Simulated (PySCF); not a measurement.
```xyz
3
charge 0, multiplicity 1
Th   -0.8300    0.0000   -0.5572
N    -2.4044    0.0000    0.3050
I     1.7872    0.0000    0.9929
```

Describe the molecule in this file.

The molecule is ThNI. The point group is Cs. Coordination: 1 Th bent.

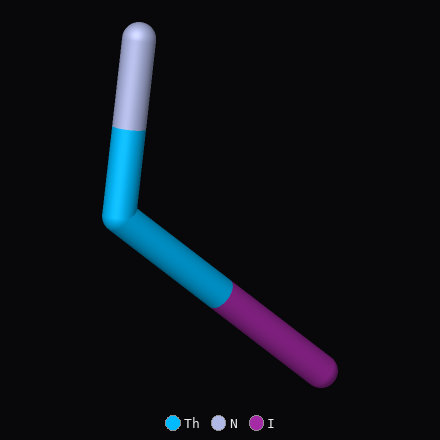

The search tried a few shapes and spins; others may lie lower.

(Drawn from a calculation with PySCF.)

Timing: the PySCF run behind this (3 atoms in its input) took 3 min on 8 threads (processor not recorded).
